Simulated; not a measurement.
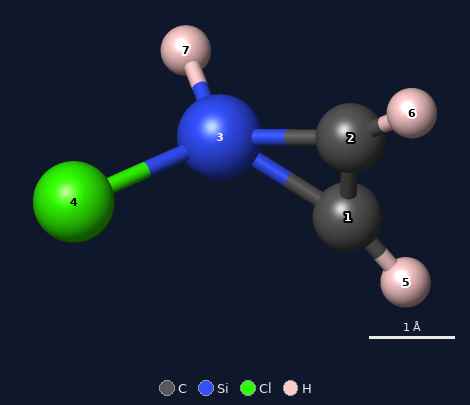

Figure 1. The structure as given in the input (ball-and-stick view, seen at a tilt; atoms are numbered from 1 in the order of the input).

# Single-point calculation of C$_{2}$H$_{3}$ClSi

- system: C$_{2}$H$_{3}$ClSi
- method: B3LYP/def2-SVP, RKS

The geometry was optimised with wB97X-V/def2-SVP.

### The input
```yaml
crystal:
  periodic: [false, false, false]
  atoms:
    - {symbol: C, position_ang: [-0.012516, 1.236781, 0.583050]}
    - {symbol: C, position_ang: [-0.463687, 0.016407, 0.941662]}
    - {symbol: Si, position_ang: [0.448761, -0.029964, -0.606804]}
    - {symbol: Cl, position_ang: [2.372358, -0.772202, -0.722454]}
    - {symbol: H, position_ang: [-0.056737, 2.236065, 1.027459]}
    - {symbol: H, position_ang: [-1.024088, -0.377814, 1.795103]}
    - {symbol: H, position_ang: [-0.158790, -0.199774, -1.943015]}
basis:
  gaussian: {orbitals: def2-SVP}
hamiltonian: {xc: {name: B3LYP}}
```

Command:
```bash
dft run job.yaml --threads 1 --pin off --max-ram 3480MiB --events-out events.jsonl --progress --plain --runs-dir runs
```

### Output
```
Functional definition: B3LYP
  name "B3LYP"
  parameter a0 = 0.2
  parameter ax = 0.72
  parameter ac = 0.81
  exchange = (1 - a0 - ax)*slater_x + ax*b88_x + a0*exact_x
  correlation = (1 - ac)*vwn_rpa_c + ac*lyp_c
773 factors; integrals over basis functions are off by at most 1.0e-3 eV
mean field evaluation 1: about -22509.4839 eV, gradient 4.6e1 eV
mean field evaluation 2: about -22501.6177 eV, gradient 6.8e1 eV
mean field evaluation 4: about -22515.2174 eV, gradient 2.1e0 eV
mean field evaluation 8: about -22515.2938 eV, gradient 1.1e-1 eV
mean field evaluation 16: about -22515.2938 eV, gradient 8.1e-5 eV
mean field -22515.29380766 eV, -827.4217860172 hartree, gradient 8.1e-5 eV, S^2 0.000000; 0 other end points of the search recorded, 0 dependent functions left out
reference -22515.29402964 eV, -827.4217941747 hartree; 23, 23 occupied and 56, 56 virtual orbitals, 773 factors
Total energy: -22515.29402964 eV, -827.4217941747 hartree
```

### Key numbers

```tsv
quantity	value
outcome	converged
total energy	−827.421794 hartree
basis functions	79
SCF solution under orbital rotations	stable
hardware	1 thread of Intel Xeon @ 2.90GHz (Ice Lake), 32 GiB of memory available, shared host
wall time	2.7 s
peak memory	0.15 GiB
```
